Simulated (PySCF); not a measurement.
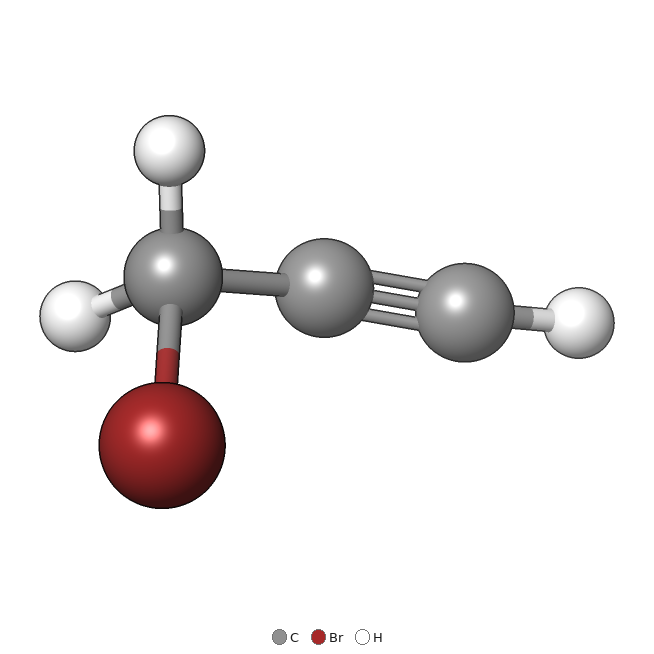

Geometry: a frame of a GFN2-xTB molecular-dynamics simulation, not a minimum. Level of theory: PBE0/def2-SVPD, gas phase (PySCF 2.14.0). Excitations: vertical, linear response.

Predict the main results.

The species is C₃H₃Br (`C#CCBr`).
- dipole moment: 1.39 D
- HOMO energy (Kohn–Sham orbital): −7.98 eV
- LUMO energy (Kohn–Sham orbital): −1.24 eV
- HOMO–LUMO gap: 6.74 eV
- mean static polarisability: 57.3 bohr³
- lowest vertical singlet excitation: 5.14 eV
- its oscillator strength: 0.002
- brightest of the 5 lowest singlets: 6.10 eV
- its oscillator strength: 0.03

The TDDFT PBE0/def2-SVPD run behind this (7 atoms in its input) took 5.6 s of wall time on one thread of Intel Xeon Platinum 8581C, with a peak memory of 0.54 GiB. The host was shared, so the time is rough.
